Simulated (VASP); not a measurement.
# XPS shifts in Zr16Br, part 3 of 4

Aim: how the core levels of Zr16Br differ from atom to atom, with and without the screening of the hole.

VASP 6.6.1, plane waves and PAW; the level of theory is named at each step.

So far. Step 2 (Relaxation): The forces on the free atoms are under 0.05 eV/Å, while the fixed ones keep up to 1.1 eV/Å.

## 4. Core hole, atom Zr2

This step: final-state core hole with the electron kept at the Fermi level, PBEsol; plane waves and PAW (Zr_sv, Br, Zr_sv) (VASP 6.6.1).

System of this step: Zr16Br. The cell holds 17 atoms: 16 Zr and 1 Br. Cell: a = 6.460 Å, b = 6.460 Å, c = 24.505 Å, α = 90.0°, β = 90.0°, γ = 60.0°. It derives from Zr. Adsorbate: added Br, site hcp, coverage in monolayers 0.25, cell 2x2, faces one. Vacuum lies along c.

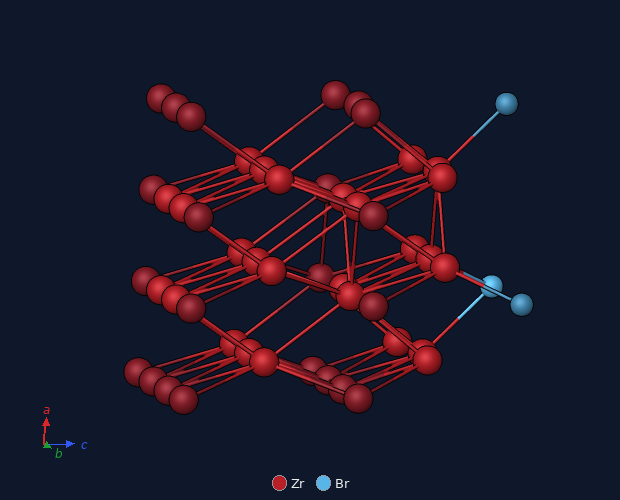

The cell of this step (zirconium red, bromine blue). Some periodic images of atoms are drawn too.

A core electron of Zr2 (3d) is moved to the Fermi level; this atom comes first in POSCAR as a species of its own.

Contents of INCAR:

```
SYSTEM = Zr16Br
PREC = Normal
ENCUT = 330
EDIFF = 1E-05
NELM = 120
ISMEAR = 0
SIGMA = 0.1
LREAL = Auto
ALGO = Fast
GGA = PS
NBANDS = 123
LASPH = .TRUE.
LWAVE = .FALSE.
LCHARG = .FALSE.
KPAR = 2
NCORE = 4
ICORELEVEL = 2
CLNT = 1
CLN = 3
CLL = 2
CLZ = 1
ISIF = 0
```

Contents of POSCAR:

```
Zr16Br
1.0
    6.4600000000      0.0000000000      0.0000000000
    3.2300000000      5.5945241084      0.0000000000
    0.0000000000      0.0000000000     24.5050000000
Zr Br Zr
1 1 15
Direct
    0.0001394875      0.9999967413      0.6070781395
    0.3335512232      0.3333144075      0.7019294588
    0.5060714137      0.9879024822      0.6194105407
    0.9880411110      0.5059891412      0.6194245279
    0.5061032122      0.5060738384      0.6194038640
    0.8297493577      0.3405612940      0.5150599265
    0.3333646817      0.3333307738      0.5245686259
    0.8297477949      0.8297176177      0.5150705790
    0.3404890652      0.8297728228      0.5150410271
    0.0000000000      0.0000000000      0.4115486640
    0.5000000000      0.0000000000      0.4115486640
    0.0000000000      0.5000000000      0.4115486640
    0.5000000000      0.5000000000      0.4115486640
    0.8333333330      0.3333333330      0.3060599880
    0.3333333330      0.3333333330      0.3060599880
    0.8333333330      0.8333333330      0.3060599880
    0.3333333330      0.8333333330      0.3060599880
```

Contents of KPOINTS:

```
Automatic mesh
0
Gamma
4 4 1
0 0 0
```

Potentials, in the order of the species: Zr_sv, Br and Zr_sv (PBE family, release 64).

On the command line:

```console
$ mpirun -np 8 vasp_std
```

The program printed:

```text
[banner, memory and clock lines left out]
running    8 mpi-ranks, on    1 nodes
 distrk:  each k-point on    4 cores,    2 groups
 distr:  one band on    4 cores,    1 groups

 POSCAR found type information on POSCAR ZrBrZr
 POSCAR found :  3 types and      17 ions
 [... a notice as in an earlier step ...]

 LDA part: xc-table for (Slater+PW92), standard interpolation
 POSCAR, INCAR and KPOINTS ok, starting setup
 FFT: planning ... GRIDC
 FFT: planning ... GRID_SOFT
 FFT: planning ... GRID
 WAVECAR not read
 entering main loop
       N       E                     dE             d eps       ncg     rms          rms(c)
DAV:   1     0.136359038370E+04    0.13636E+04   -0.88200E+04  3172   0.106E+03
DAV:   2    -0.148599710066E+03   -0.15122E+04   -0.14699E+04  2794   0.365E+02
DAV:   3    -0.313836259799E+03   -0.16524E+03   -0.16080E+03  3776   0.762E+01
DAV:   4    -0.343434374419E+03   -0.29598E+02   -0.29308E+02  4184   0.323E+01
DAV:   5    -0.348261653058E+03   -0.48273E+01   -0.48207E+01  3648   0.963E+00    0.480E+01
RMM:   6    -0.416482116639E+03   -0.68220E+02   -0.18611E+02  3562   0.196E+01    0.289E+01
RMM:   7    -0.402397853346E+03    0.14084E+02   -0.18038E+02  3706   0.153E+01    0.291E+01
RMM:   8    -0.332126794761E+03    0.70271E+02   -0.19470E+01  3427   0.827E+00    0.153E+01
RMM:   9    -0.328198954577E+03    0.39278E+01   -0.11639E+01  3761   0.411E+00    0.107E+01
RMM:  10    -0.328706867585E+03   -0.50791E+00   -0.90541E+00  3680   0.406E+00    0.804E+00
RMM:  11    -0.330545781146E+03   -0.18389E+01   -0.58881E+00  3719   0.374E+00    0.103E+01
RMM:  12    -0.327766811879E+03    0.27790E+01   -0.11028E+00  3508   0.215E+00    0.507E+00
RMM:  13    -0.327156489392E+03    0.61032E+00   -0.13663E+00  3673   0.180E+00    0.189E+00
RMM:  14    -0.327114853619E+03    0.41636E-01   -0.54745E-01  4014   0.954E-01    0.121E+00
RMM:  16    -0.327091362734E+03    0.38638E-01   -0.51891E-02  4320   0.398E-01    0.446E-01
RMM:  17    -0.327089982788E+03    0.13799E-02   -0.19278E-02  4575   0.214E-01    0.257E-01
RMM:  18    -0.327091670059E+03   -0.16873E-02   -0.78618E-03  4539   0.140E-01    0.222E-01
RMM:  19    -0.327091743021E+03   -0.72962E-04   -0.44140E-03  4488   0.113E-01    0.932E-02
RMM:  20    -0.327092321093E+03   -0.57807E-03   -0.34575E-03  4354   0.877E-02    0.456E-02
WARNING in EDDRMM: call to ZHEGV failed, returncode =   6  3     55
RMM:  21    -0.327092713293E+03   -0.39220E-03   -0.16594E-03  4261   0.666E-02    0.376E-02
RMM:  22    -0.327092953476E+03   -0.24018E-03   -0.96557E-04  4110   0.522E-02    0.166E-02
WARNING in EDDRMM: call to ZHEGV failed, returncode =   8  4     44
RMM:  23    -0.327093104507E+03   -0.15103E-03   -0.60022E-04  3942   0.411E-02    0.193E-02
WARNING in EDDRMM: call to ZHEGV failed, returncode =   8  4     68
WARNING in EDDRMM: call to ZHEGV failed, returncode =   8  4     57
RMM:  24    -0.327093185861E+03   -0.81354E-04   -0.38601E-04  3815   0.325E-02    0.107E-02
RMM:  25    -0.327093256679E+03   -0.70818E-04   -0.24373E-04  3607   0.258E-02    0.613E-03
RMM:  26    -0.327093315832E+03   -0.59153E-04   -0.15099E-04  3266   0.209E-02    0.290E-03
RMM:  27    -0.327093375928E+03   -0.60095E-04   -0.10388E-04  3142   0.177E-02    0.207E-03
RMM:  28    -0.327093407494E+03   -0.31567E-04   -0.59973E-05  2679   0.141E-02    0.207E-03
RMM:  29    -0.327093442263E+03   -0.34769E-04   -0.48896E-05  2578   0.124E-02    0.159E-03
RMM:  30    -0.327093464288E+03   -0.22025E-04   -0.29165E-05  2303   0.106E-02    0.103E-03
RMM:  31    -0.327093471235E+03   -0.69471E-05   -0.20985E-05  2111   0.934E-03
   1 F= -.32709347E+03 E0= -.32703080E+03  d E =-.125343E+00
```

Elapsed: 73 s, on 8 MPI ranks of AMD EPYC 9R45, shared host; peak memory 1.9 GiB.

Parts of OUTCAR (step 4):

```text
The static configuration has the point symmetry C_1 .

 Found     10 irreducible k-points:

   NELECT =     200.0000    total number of electrons

 the core state eigenenergies are
   1-  1s -17855.9051  2s  -2501.6104  2p  -2234.6562  3s   -421.3830  3p   -334.1384
       3d   -192.2815
   2-  1s -13310.0884  2s  -1726.6398  2p  -1522.0290  3s   -231.9505  3p   -167.3695
       3d    -60.6312
   3-  1s -17815.1245  2s  -2462.2891  2p  -2194.8039  3s   -397.5245  3p   -310.4077
       3d   -167.5095
   4-  1s -17815.1249  2s  -2462.2895  2p  -2194.8043  3s   -397.5249  3p   -310.4081
       3d   -167.5099
   5-  1s -17815.1242  2s  -2462.2888  2p  -2194.8036  3s   -397.5242  3p   -310.4074
       3d   -167.5092
   6-  1s -17814.5931  2s  -2461.7897  2p  -2194.3007  3s   -397.0530  3p   -309.9365
       3d   -167.0385
   7-  1s -17814.6202  2s  -2461.8036  2p  -2194.3160  3s   -397.0559  3p   -309.9392
       3d   -167.0411
   8-  1s -17814.5934  2s  -2461.7901  2p  -2194.3010  3s   -397.0533  3p   -309.9368
       3d   -167.0388
   9-  1s -17814.5927  2s  -2461.7893  2p  -2194.3003  3s   -397.0527  3p   -309.9361
       3d   -167.0381
  10-  1s -17814.7020  2s  -2461.8879  2p  -2194.4003  3s   -397.1374  3p   -310.0207
       3d   -167.1229
  11-  1s -17814.7333  2s  -2461.9214  2p  -2194.4336  3s   -397.1687  3p   -310.0521
       3d   -167.1546
  12-  1s -17814.7334  2s  -2461.9215  2p  -2194.4337  3s   -397.1688  3p   -310.0521
       3d   -167.1546
  13-  1s -17814.7333  2s  -2461.9213  2p  -2194.4336  3s   -397.1687  3p   -310.0520
       3d   -167.1545
  14-  1s -17815.2372  2s  -2462.3874  2p  -2194.9041  3s   -397.6082  3p   -310.4913
       3d   -167.5932
  15-  1s -17815.2255  2s  -2462.3756  2p  -2194.8924  3s   -397.5960  3p   -310.4791
       3d   -167.5810
  16-  1s -17815.2372  2s  -2462.3874  2p  -2194.9042  3s   -397.6083  3p   -310.4913
       3d   -167.5932
  17-  1s -17815.2372  2s  -2462.3874  2p  -2194.9042  3s   -397.6083  3p   -310.4914
       3d   -167.5932

 E-fermi :   1.5960

 k-point     1 :       0.0000    0.0000    0.0000
  band No.  band energies     occupation
    ...
     90       0.3819      2.00000
     91       0.8010      2.00000
     92       0.8013      2.00000
     93       0.9083      2.00000
     94       1.4177      1.98830
     95       1.6445      0.49282
     96       1.7212      0.07653
     97       1.7214      0.07617
     98       1.9814      0.00000
     99       2.0927      0.00000
    ...

 k-point     2 :       0.2500   -0.0000    0.0000
  band No.  band energies     occupation
    ...
     93       0.9380      2.00000
     94       1.1633      2.00000
     95       1.4560      1.95224
     96       1.5424      1.55128
     97       1.6247      0.68424
     98       1.6587      0.37484
     99       1.7106      0.10492
    100       1.7782      0.00995
    101       1.8462      0.00040
    102       1.8993      0.00002
    ...

 POSITION                                       TOTAL-FORCE (eV/Angst)
 -----------------------------------------------------------------------------------
      3.23089      5.59451     14.87645         0.000169      0.000183     -1.555548
      3.23135      1.86474     17.20078        -0.001088      0.000058     -0.042054
      6.46015      5.52684     15.17866        -0.000353      0.154302      0.171619
      8.01709      2.83077     15.17900         0.132495     -0.076647      0.170977
      4.90405      2.83124     15.17849        -0.134474     -0.077339      0.171695
      6.46019      1.90528     12.62154         0.000073     -0.379696      0.539042
      3.23019      1.86483     12.85455        -0.000269      0.000087     -0.281050
      8.04016      4.64188     12.62180         0.329209      0.190100      0.538550
      4.87973      4.64218     12.62108        -0.327042      0.188873      0.540725
      0.00000      0.00000     10.08500        -0.000605      0.000194     -1.103407
      3.23000      0.00000     10.08500         0.000581      0.058429     -0.707761
      1.61500      2.79726     10.08500         0.051149     -0.029192     -0.706903
      4.84500      2.79726     10.08500        -0.050430     -0.029392     -0.708431
      6.46000      1.86484      7.50000         0.000004     -0.020669      0.707296
      3.23000      1.86484      7.50000         0.000099      0.000025      0.850553
      8.07500      4.66210      7.50000         0.018074      0.010470      0.707484
      4.84500      4.66210      7.50000        -0.017592      0.010214      0.707213
 -----------------------------------------------------------------------------------
    total drift:                               -0.002441      0.000301     -0.004522

  FREE ENERGIE OF THE ION-ELECTRON SYSTEM (eV)
  ---------------------------------------------------
  free  energy   TOTEN  =      -327.0934712352 eV

  energy  without entropy=     -326.9681282972  energy(sigma->0) =     -327.03079977

[... 7 parts as in an earlier step ...]

[... 5 further parts left out ...]
```

This step gave:

```yaml
free_energy_toten: -327.0935 eV
energy_at_zero_smearing: -327.0308 eV
fermi_energy: 1.596 eV
```

This is the reference for holes on Zr.

## 5. Core hole, atom Zr5

The same hole on the next atom.

INCAR is that of step 4.

POSCAR, as its differences from that of step 4:

```diff
@@ -8,7 +8,7 @@
 Direct
+    0.5061032122      0.5060738384      0.6194038640
+    0.3335512232      0.3333144075      0.7019294588
     0.0001394875      0.9999967413      0.6070781395
-    0.3335512232      0.3333144075      0.7019294588
     0.5060714137      0.9879024822      0.6194105407
     0.9880411110      0.5059891412      0.6194245279
-    0.5061032122      0.5060738384      0.6194038640
     0.8297493577      0.3405612940      0.5150599265
```

KPOINTS is that of step 4.

On the command line:

```console
$ mpirun -np 8 vasp_std
```

The program printed:

```text
[... set-up lines as in an earlier step ...]
 entering main loop
       N       E                     dE             d eps       ncg     rms          rms(c)
DAV:   1     0.138435529700E+04    0.13844E+04   -0.87961E+04  3140   0.106E+03
DAV:   2    -0.146455926180E+03   -0.15308E+04   -0.14883E+04  2786   0.366E+02
DAV:   3    -0.312902455638E+03   -0.16645E+03   -0.16180E+03  3824   0.768E+01
DAV:   4    -0.342491944955E+03   -0.29589E+02   -0.29307E+02  4280   0.321E+01
[...]
RMM:  19    -0.326949166448E+03   -0.10864E-02   -0.43197E-03  4464   0.120E-01    0.125E-01
RMM:  20    -0.326949357744E+03   -0.19130E-03   -0.31903E-03  4378   0.943E-02    0.376E-02
RMM:  21    -0.326949802035E+03   -0.44429E-03   -0.18330E-03  4271   0.709E-02    0.356E-02
WARNING in EDDRMM: call to ZHEGV failed, returncode =   6  3     22
RMM:  22    -0.326950056833E+03   -0.25480E-03   -0.10188E-03  4126   0.556E-02    0.184E-02
RMM:  23    -0.326950190911E+03   -0.13408E-03   -0.61931E-04  4068   0.448E-02    0.138E-02
WARNING in EDDRMM: call to ZHEGV failed, returncode =   8  4     34
RMM:  24    -0.326950293084E+03   -0.10217E-03   -0.42138E-04  3862   0.360E-02    0.122E-02
RMM:  25    -0.326950362894E+03   -0.69810E-04   -0.26299E-04  3802   0.289E-02    0.580E-03
RMM:  26    -0.326950433918E+03   -0.71024E-04   -0.18195E-04  3519   0.237E-02    0.323E-03
WARNING in EDDRMM: call to ZHEGV failed, returncode =   8  4    109
RMM:  27    -0.326950501016E+03   -0.67097E-04   -0.11973E-04  3310   0.199E-02    0.278E-03
WARNING in EDDRMM: call to ZHEGV failed, returncode =   6  3     90
RMM:  28    -0.326950534248E+03   -0.33233E-04   -0.73745E-05  2928   0.161E-02    0.257E-03
RMM:  29    -0.326950559502E+03   -0.25253E-04   -0.53943E-05  2692   0.140E-02    0.179E-03
RMM:  30    -0.326950582879E+03   -0.23377E-04   -0.38010E-05  2444   0.122E-02    0.125E-03
RMM:  31    -0.326950599654E+03   -0.16775E-04   -0.28696E-05  2288   0.109E-02    0.105E-03
RMM:  32    -0.326950608401E+03   -0.87468E-05   -0.20348E-05  2082   0.981E-03
   1 F= -.32695061E+03 E0= -.32688447E+03  d E =-.132283E+00
```

Wall time 79 s (8 MPI ranks); peak memory 1.9 GiB.

OUTCAR, selected parts (step 5):

```text
 POSITION                                       TOTAL-FORCE (eV/Angst)
 -----------------------------------------------------------------------------------
      4.90405      2.83124     15.17849         0.124674      0.072010     -0.713952
      3.23135      1.86474     17.20078         0.137306      0.080037     -0.361662
      3.23089      5.59451     14.87645        -0.011618     -0.006271      0.047549
      6.46015      5.52684     15.17866        -0.085912     -0.223019      0.300835
      8.01709      2.83077     15.17900        -0.236779      0.037331      0.299925
      6.46019      1.90528     12.62154        -0.194609      0.063971      0.210698
      3.23019      1.86483     12.85455         0.317008      0.183162      0.143677
      8.04016      4.64188     12.62180        -0.020641     -0.011675     -0.022946
      4.87973      4.64218     12.62108        -0.040023     -0.201095      0.211636
      0.00000      0.00000     10.08500         0.011127      0.007045     -1.072880
      3.23000      0.00000     10.08500        -0.020535      0.076959     -0.675510
      1.61500      2.79726     10.08500         0.056679     -0.056710     -0.674628
      4.84500      2.79726     10.08500        -0.027025     -0.015797     -0.649601
      6.46000      1.86484      7.50000         0.011377     -0.019304      0.703241
[...]
-----------------------------------------------------------------------------------
    total drift:                               -0.000783      0.001260     -0.006478

  FREE ENERGIE OF THE ION-ELECTRON SYSTEM (eV)
  ---------------------------------------------------
  free  energy   TOTEN  =      -326.9506084011 eV

  energy  without entropy=     -326.8183249559  energy(sigma->0) =     -326.88446668

[... 2 parts as in an earlier step ...]

[... 1 further part left out ...]
[key lines of the parts left out:]
E-fermi :   1.5819
```

Against the hole on Zr2 the energy differs by +0.15 eV.

[end of part 3 of 4]

[Lines on the potential files, build, host, timing and source positions are cut from VASP's logs without a mark.]

[Logs are printed without paths, hosts, clocks, repeated set-up lines and the standing remarks that a program may print on its own settings, such as how far it seeks lower states.]

[Hosts, paths, dates, database ids (printed as entryN), source tags and the programs' standing remarks are cut or masked in the printed files.]
